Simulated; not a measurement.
# Run report: Si₂H₇ (charge +1), geometry relaxation (part 1 of 2)

System: Si₂H₇, charge +1.
Method: RKS r2SCAN-D4/def2-TZVPP.

Figures and captions count atoms from 1; the log counts them from 0 in places.

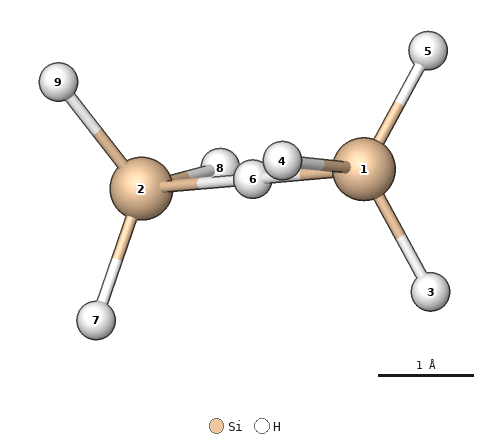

Figure 1. The starting structure (ball-and-stick view, seen at a tilt; atoms are numbered from 1 in the order of the input). Bond lengths as drawn: H–Si 1.49 to 1.64 Å.

The input:
```yaml
crystal:
  periodic: [false, false, false]
  atoms:
    - { symbol: Si, position_ang: [1.28234291, 0.28701183, -0.98125697] }
    - { symbol: Si, position_ang: [-1.2817458, -0.28816015, 0.98157827] }
    - { symbol: H, position_ang: [2.13941807, -0.87571734, -0.61210079] }
    - { symbol: H, position_ang: [1.68517353, 1.62702285, -0.46658571] }
    - { symbol: H, position_ang: [0.59206024, 0.23861409, -2.30184815] }
    - { symbol: H, position_ang: [0.00143525, -0.00297245, 0.00094172] }
    - { symbol: H, position_ang: [-0.55825461, -0.54622756, 2.25937148] }
    - { symbol: H, position_ang: [-1.86982994, -1.4629686, 0.27675623] }
    - { symbol: H, position_ang: [-1.98771963, 1.01784733, 0.84469394] }
total_charge: 1
basis:
  gaussian: { orbitals: def2-TZVPP }
hamiltonian:
  xc: r2scan
  dispersion: d4
relax:
  f_tol: 0.002
  max_steps: 150
```

Run on 4 threads of Intel Xeon @ 2.50GHz (Skylake/Cascade Lake), 189 GiB of memory available, shared host.

Command:
```bash
dft run input.yaml --threads 4 --pin off --max-ram 10240MiB --backend cpu --events-out ev --progress --plain --runs-dir out
```

Log:
```
The last accepted step is kept in [file] (removed where the run ends without a failure and the disk answers)
Engine: dft, x86_64-unknown-linux-gnu
Functional definition: r2SCAN
  parameter k0 = 0.174
  parameter k1 = 0.065
  parameter a1 = 4.9479
  exchange = r2scan_x(k0 = k0, k1 = k1, a1 = a1)
  correlation = r2scan_c
989 factors; their error is unknown
mean field evaluation 1: about -15858.4212 eV, gradient 1.6e1 eV
mean field evaluation 2: about -15859.1069 eV, gradient 9.4e0 eV
mean field evaluation 4: about -15859.3674 eV, gradient 2.7e-1 eV
mean field evaluation 8: about -15859.3301 eV, gradient 2.1e-1 eV
mean field -15859.33016024 eV, -582.8196335486 hartree, gradient 6.0e-5 eV, S^2 0.000000; 0 other end points of the search recorded, 0 dependent functions left out
the calculation of the forces begins
reference -15859.33017503 eV, -582.8196340922 hartree; 17, 17 occupied and 165, 165 virtual orbitals, 989 factors
relax step   1: F+E_penalty+E_count = -15859.35568408 eV  Δ(F+E_penalty+E_count) = +0.000e0 eV  max|allowed force component| = 3.400e-1 eV/Å  Δτ_max = 0.0000 Å  (23 SCF iters, accepted)
these checks for a lower state are left out or cut short: starts, cluster_reference, orbital_swaps, neighbouring_geometries, increment
989 factors; their error is unknown
mean field evaluation 16: about -15859.3969 eV, gradient 6.0e-3 eV
mean field -15859.35968821 eV, -582.8207186818 hartree, gradient 2.2e-5 eV, S^2 0.000000; 0 other end points of the search recorded, 0 dependent functions left out
[... from here on the field's lines of each further geometry are left out, up to the last ...]
relax step   2: F+E_penalty+E_count = -15859.38523452 eV  Δ(F+E_penalty+E_count) = -2.955e-2 eV  max|allowed force component| = 8.432e-2 eV/Å  Δτ_max = 0.0255 Å  (27 SCF iters, accepted)
relax step   3: F+E_penalty+E_count = -15859.38731609 eV  Δ(F+E_penalty+E_count) = -2.082e-3 eV  max|allowed force component| = 6.005e-3 eV/Å  Δτ_max = 0.0121 Å  (27 SCF iters, accepted)
relax step   4: F+E_penalty+E_count = -15859.38733165 eV  Δ(F+E_penalty+E_count) = -1.556e-5 eV  max|allowed force component| = 2.752e-3 eV/Å  Δτ_max = 0.0020 Å  (21 SCF iters, accepted)
relax step   5: F+E_penalty+E_count = -15859.38734202 eV  Δ(F+E_penalty+E_count) = -1.038e-5 eV  max|allowed force component| = 2.110e-3 eV/Å  Δτ_max = 0.0013 Å  (20 SCF iters, accepted)
relax step   6: F+E_penalty+E_count = -15859.38750233 eV  Δ(F+E_penalty+E_count) = -1.603e-4 eV  max|allowed force component| = 2.312e-2 eV/Å  Δτ_max = 0.0409 Å  (26 SCF iters, accepted)
relax step   7: F+E_penalty+E_count = -15859.38760859 eV  Δ(F+E_penalty+E_count) = -1.063e-4 eV  max|allowed force component| = 1.715e-2 eV/Å  Δτ_max = 0.0083 Å  (26 SCF iters, accepted)
relax step   8: F+E_penalty+E_count = -15859.38791873 eV  Δ(F+E_penalty+E_count) = -3.101e-4 eV  max|allowed force component| = 1.653e-2 eV/Å  Δτ_max = 0.0529 Å  (26 SCF iters, accepted)
relax step   9: F+E_penalty+E_count = -15859.38800083 eV  Δ(F+E_penalty+E_count) = -8.209e-5 eV  max|allowed force component| = 4.910e-2 eV/Å  Δτ_max = 0.0809 Å  (27 SCF iters, accepted)
relax step  10: F+E_penalty+E_count = -15859.38834446 eV  Δ(F+E_penalty+E_count) = -3.436e-4 eV  max|allowed force component| = 2.543e-2 eV/Å  Δτ_max = 0.0111 Å  (27 SCF iters, accepted)
relax step  11: F+E_penalty+E_count = -15859.38932576 eV  Δ(F+E_penalty+E_count) = -9.813e-4 eV  max|allowed force component| = 2.217e-2 eV/Å  Δτ_max = 0.0377 Å  (28 SCF iters, accepted)
relax step  12: F+E_penalty+E_count = -15859.39557013 eV  Δ(F+E_penalty+E_count) = -6.244e-3 eV  max|allowed force component| = 1.718e-1 eV/Å  Δτ_max = 0.1954 Å  (26 SCF iters, accepted)
relax step  13: F+E_penalty+E_count = -15859.39105885 eV  Δ(F+E_penalty+E_count) = +4.511e-3 eV  max|allowed force component| = 3.470e-1 eV/Å  Δτ_max = 0.1996 Å  (26 SCF iters, rejected (line search))
relax step  14: F+E_penalty+E_count = -15859.40687649 eV  Δ(F+E_penalty+E_count) = -1.131e-2 eV  max|allowed force component| = 1.139e-1 eV/Å  Δτ_max = 0.0998 Å  (26 SCF iters, accepted)
relax step  15: F+E_penalty+E_count = -15859.41659956 eV  Δ(F+E_penalty+E_count) = -9.723e-3 eV  max|allowed force component| = 4.654e-2 eV/Å  Δτ_max = 0.0980 Å  (27 SCF iters, accepted)
relax step  16: F+E_penalty+E_count = -15859.42480479 eV  Δ(F+E_penalty+E_count) = -8.205e-3 eV  max|allowed force component| = 9.142e-2 eV/Å  Δτ_max = 0.1441 Å  (26 SCF iters, accepted)
relax step  17: F+E_penalty+E_count = -15859.41283819 eV  Δ(F+E_penalty+E_count) = +1.197e-2 eV  max|allowed force component| = 2.635e-1 eV/Å  Δτ_max = 0.1787 Å  (27 SCF iters, rejected (line search))
relax step  18: F+E_penalty+E_count = -15859.42813406 eV  Δ(F+E_penalty+E_count) = -3.329e-3 eV  max|allowed force component| = 9.698e-3 eV/Å  Δτ_max = 0.0521 Å  (29 SCF iters, accepted)
relax step  19: F+E_penalty+E_count = -15859.42835999 eV  Δ(F+E_penalty+E_count) = -2.259e-4 eV  max|allowed force component| = 5.937e-3 eV/Å  Δτ_max = 0.0199 Å  (28 SCF iters, accepted)
relax step  20: F+E_penalty+E_count = -15859.42794525 eV  Δ(F+E_penalty+E_count) = +4.147e-4 eV  max|allowed force component| = 9.403e-2 eV/Å  Δτ_max = 0.0105 Å  (29 SCF iters, rejected (line search))
relax step  21: F+E_penalty+E_count = -15859.42838363 eV  Δ(F+E_penalty+E_count) = -2.363e-5 eV  max|allowed force component| = 1.273e-3 eV/Å  Δτ_max = 0.0053 Å  (29 SCF iters, accepted)
relax step  22: F+E_penalty+E_count = -15859.42839526 eV  Δ(F+E_penalty+E_count) = -1.163e-5 eV  max|allowed force component| = 2.691e-3 eV/Å  Δτ_max = 0.0077 Å  (29 SCF iters, accepted)
the calculation of the forces begins
reference -15859.40227690 eV, -582.8222837872 hartree; 17, 17 occupied and 165, 165 virtual orbitals, 989 factors
relax step  23: F+E_penalty+E_count = -15859.42839611 eV  Δ(F+E_penalty+E_count) = -8.555e-7 eV  max|allowed force component| = 1.328e-3 eV/Å  Δτ_max = 0.0014 Å  (20 SCF iters, accepted)
```

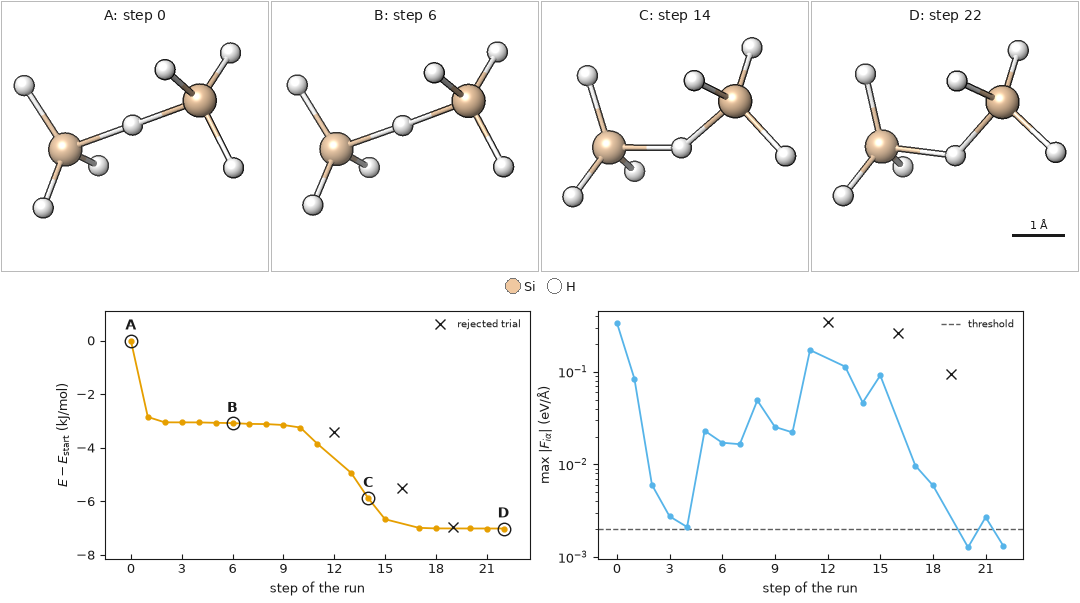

Figure 2. Frames of the relaxation (ball-and-stick view, seen at a tilt) above the curves, on which the letters mark them (the first geometry is step 0 here and step 1 in the log).

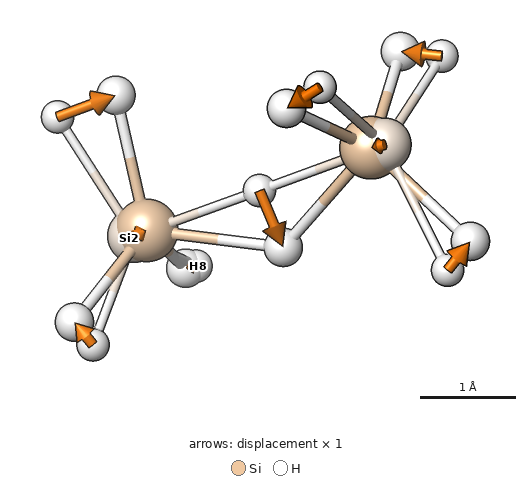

Figure 3. Start (faint) and end (solid) with the displacements as orange arrows, at true length (ball-and-stick view, seen at a tilt). The two geometries are laid on each other by the best rigid fit. The atom that moves furthest after the best rigid fit is H9 (0.68 Å). Largest moves by element: H 0.68 Å, Si 0.16 Å. Among the contacts that change: Si1–H3 1.491 → 1.471 Å, Si1–H6 1.640 → 1.624 Å. Among the angles that change: Si1–H6–Si2 179.8° → 131.4°, H3–Si1–H6 99.4° → 94.6°, H6–Si2–H9 99.4° → 103.9°. Over 22 geometry steps the energy falls by 7.02 kJ/mol. The largest force component goes from 0.34 to 0.0013 eV/Å. The line search rejected the trial steps at points 12, 16, 19 (counted from 0) and went back. (Atoms are counted from 1 in the order of the input.)

```
989 factors; their error is unknown
mean field -15859.40226264 eV, -582.8222832631 hartree, gradient 1.3e-5 eV, S^2 0.000000; 1 other end points of the search recorded, 0 dependent functions left out
the calculation of the forces begins
reference -15859.40227690 eV, -582.8222837872 hartree; 17, 17 occupied and 165, 165 virtual orbitals, 989 factors
Total energy: -15859.42841037 eV, -582.8232441746 hartree
Atom 0 at     1.145612     0.273700    -0.894346 Å, force    -0.000231    -0.000228    -0.000953 eV/Å
Atom 1 at    -1.157192    -0.249900     0.888553 Å, force    -0.000070    -0.000289     0.001328 eV/Å
Atom 2 at     2.224741    -0.723312    -0.972208 Å, force    -0.000099    -0.000239     0.000282 eV/Å
Atom 3 at     1.420705     1.510332    -0.148620 Å, force    -0.000208     0.000028     0.000373 eV/Å
Atom 4 at     0.240681     0.383838    -2.047465 Å, force     0.000462     0.000511    -0.000524 eV/Å
Atom 5 at     0.254818    -0.580535     0.161917 Å, force    -0.000073     0.000298    -0.000282 eV/Å
Atom 6 at    -0.678071    -0.255499     2.278322 Å, force    -0.000244     0.000075     0.000262 eV/Å
Atom 7 at    -1.904673    -1.419724     0.404668 Å, force     0.000171    -0.000237    -0.000053 eV/Å
Atom 8 at    -1.543742     1.055550     0.330728 Å, force     0.000292     0.000079    -0.000434 eV/Å
Dipole moment:     0.003295    -0.012141     0.004617 e Å
```

Trajectory as extended XYZ (Å, eV, eV/Å), 23 frames, from step=1 to step=23:
```
9
Properties=species:S:1:pos:R:3:forces:R:3 step=1 energy=-15859.35568
Si    1.2823    0.2870   -0.9813   -0.0686  -0.0149   0.0521
Si   -1.2817   -0.2882    0.9816    0.0681   0.0158  -0.0525
H     2.1394   -0.8757   -0.6121   -0.2153   0.2951  -0.0965
H     1.6852    1.6270   -0.4666   -0.0988  -0.3400  -0.1320
H     0.5921    0.2386   -2.3018    0.1778   0.0139   0.3332
H     0.0014   -0.0030    0.0009    0.0000  -0.0001   0.0000
H    -0.5583   -0.5462    2.2594   -0.1863   0.0659  -0.3220
H    -1.8698   -1.4630    0.2768    0.1472   0.2969   0.1816
H    -1.9877    1.0178    0.8447    0.1759  -0.3325   0.0361
9
Properties=species:S:1:pos:R:3:forces:R:3 step=2 energy=-15859.38523
Si    1.2663    0.2835   -0.9690   -0.0219  -0.0048   0.0166
Si   -1.2658   -0.2845    0.9693    0.0217   0.0050  -0.0167
H     2.1163   -0.8664   -0.6066   -0.0558   0.0713  -0.0223
H     1.6679    1.6090   -0.4614   -0.0265  -0.0843  -0.0297
H     0.5861    0.2370   -2.2771    0.0406   0.0037   0.0838
H     0.0015   -0.0032    0.0010    0.0001  -0.0002   0.0001
H    -0.5529   -0.5395    2.2353   -0.0431   0.0176  -0.0808
H    -1.8495   -1.4476    0.2747    0.0392   0.0728   0.0429
H    -1.9671    1.0063    0.8353    0.0455  -0.0812   0.0060
9
Properties=species:S:1:pos:R:3:forces:R:3 step=3 energy=-15859.38732
Si    1.2596    0.2820   -0.9639   -0.0060  -0.0012   0.0045
Si   -1.2591   -0.2830    0.9642    0.0059   0.0015  -0.0046
H     2.1052   -0.8651   -0.6028    0.0026  -0.0014  -0.0022
H     1.6595    1.6023   -0.4561    0.0032   0.0014  -0.0002
H     0.5801    0.2368   -2.2668    0.0011   0.0017  -0.0029
H     0.0016   -0.0034    0.0011    0.0002  -0.0005   0.0002
H    -0.5475   -0.5356    2.2255   -0.0015   0.0005   0.0033
H    -1.8391   -1.4429    0.2717   -0.0021  -0.0025   0.0016
H    -1.9576    1.0034    0.8285   -0.0034   0.0005   0.0004
9
Properties=species:S:1:pos:R:3:forces:R:3 step=4 energy=-15859.38733
Si    1.2597    0.2820   -0.9639    0.0026   0.0008  -0.0021
Si   -1.2591   -0.2830    0.9642   -0.0028  -0.0004   0.0020
H     2.1059   -0.8653   -0.6047   -0.0009  -0.0015   0.0000
H     1.6613    1.6020   -0.4563   -0.0001   0.0000   0.0019
H     0.5812    0.2381   -2.2675   -0.0017   0.0010   0.0001
H     0.0017   -0.0035    0.0011    0.0002  -0.0005   0.0002
H    -0.5489   -0.5348    2.2266    0.0013   0.0013   0.0003
H    -1.8397   -1.4437    0.2734    0.0013  -0.0012  -0.0004
H    -1.9592    1.0026    0.8286    0.0000   0.0006  -0.0019
9
Properties=species:S:1:pos:R:3:forces:R:3 step=5 energy=-15859.38734
Si    1.2597    0.2820   -0.9640    0.0019   0.0007  -0.0016
Si   -1.2591   -0.2830    0.9642   -0.0021  -0.0002   0.0015
H     2.1055   -0.8659   -0.6056   -0.0012  -0.0007  -0.0005
H     1.6618    1.6015   -0.4554   -0.0001  -0.0008   0.0014
H     0.5808    0.2393   -2.2673   -0.0009   0.0011   0.0008
H     0.0018   -0.0037    0.0012    0.0003  -0.0006   0.0002
H    -0.5490   -0.5336    2.2269    0.0005   0.0014  -0.0003
H    -1.8390   -1.4444    0.2740    0.0014  -0.0005   0.0002
H    -1.9596    1.0023    0.8274    0.0002  -0.0004  -0.0016
```

Run time: the r2SCAN-D4/def2-TZVPP relaxation behind this (9 atoms in its input) took 69 s of wall time on 4 threads of Intel Xeon at 2.5 GHz (Skylake/Cascade Lake). The machine was shared, so the time is rough. The program was a development build.
